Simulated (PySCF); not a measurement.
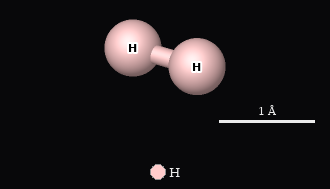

The input geometry (ball-and-stick view, seen at a tilt). Bond lengths as drawn: H–H 0.80 Å.

# H2: geometry relaxation

- system: H2 (hydrogen), SMILES [H][H]
- method: PBE0-D3(BJ)/def2-SVP geometry optimisation, gas phase (PySCF 2.14.0)

### Input
```
{"job": {"xc": "PBE0", "basis": "def2-SVP", "d3": "d3bj", "grid": 1, "shake": 0.01, "kind": "geom"}, "charge": 0, "multiplicity": 1}
H      0.410080    -0.028950     0.001950
H     -0.392590     0.000140    -0.014070
```

The first line tells a small driver script what to run in PySCF; the rest is the geometry in Å.

Run as:
```bash
OMP_NUM_THREADS=1 python <driver script> task.json out
```

### The program's output
```
step   0  E = -1.16279173  max force = 0.025703
step   1  E = -1.15682543  max force = 0.088035
step   2  E = -1.16341508  max force = 0.019220
step   3  E = -1.16386120  max force = 0.002377
step   4  E = -1.16386896  max force = 0.000188
optimisation converged
```

### Trajectory as extended XYZ (Å, eV, eV/Å), 5 frames, from step=0 to step=4
```
2
Properties=species:S:1:pos:R:3:forces:R:3 step=0 energy=-31.64118
H     0.4101   -0.0290    0.0019   -1.3217   0.0480  -0.0264
H    -0.3926    0.0001   -0.0141    1.3217  -0.0480   0.0264
2
Properties=species:S:1:pos:R:3:forces:R:3 step=1 energy=-31.47882
H     0.3421   -0.0265    0.0006    4.5269  -0.1638   0.0902
H    -0.3246   -0.0023   -0.0127   -4.5269   0.1638  -0.0902
2
Properties=species:S:1:pos:R:3:forces:R:3 step=2 energy=-31.65814
H     0.3761   -0.0277    0.0013    0.9883  -0.0358   0.0197
H    -0.3586   -0.0011   -0.0134   -0.9883   0.0358  -0.0197
2
Properties=species:S:1:pos:R:3:forces:R:3 step=3 energy=-31.67028
H     0.3906   -0.0282    0.0015   -0.1222   0.0045  -0.0025
H    -0.3731   -0.0006   -0.0137    0.1222  -0.0045   0.0025
2
Properties=species:S:1:pos:R:3:forces:R:3 step=4 energy=-31.67049
H     0.3890   -0.0282    0.0015   -0.0096   0.0004  -0.0002
H    -0.3715   -0.0007   -0.0136    0.0096  -0.0004   0.0002
```

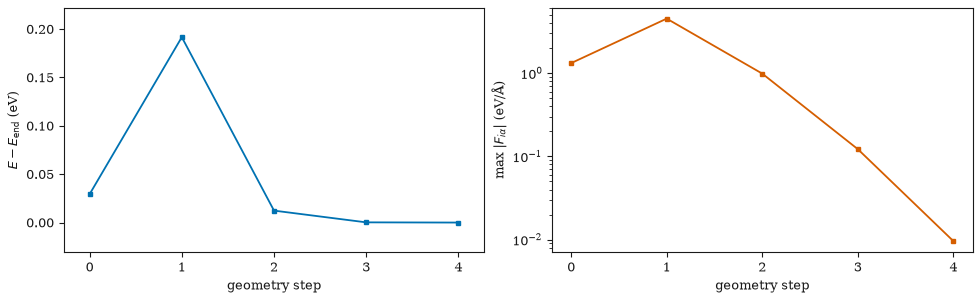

Progress of the relaxation, step by step (steps are counted from 0).

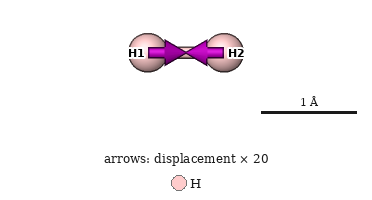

The starting structure with the displacements as pink arrows, magnified 20 times (ball-and-stick view, seen on its broad side). The two geometries are laid on each other by the best rigid fit. After 4 geometry steps the energy has fallen by 0.029 eV. Largest force component: 1.3 eV/Å at the start, 0.0096 eV/Å at the end. The largest moves after the best rigid fit, 0.021 Å, are those of H1 and H2. Distances before and after: H1–H2 0.803 → 0.761 Å. (Atoms are counted from 1 in the order of the input.)

### Key numbers

- outcome: converged
- total energy: −1.163869 hartree
- dipole moment: 0.00 D
- point group: Dinfh
- hardware: 1 CPU thread, shared host
- peak memory: 0.21 GiB

Cost: the PBE0-D3(BJ)/def2-SVP geometry optimisation behind this (2 atoms in its input) took 0.43 s of wall time on one thread of Arm Neoverse V2. The machine was shared with other jobs.
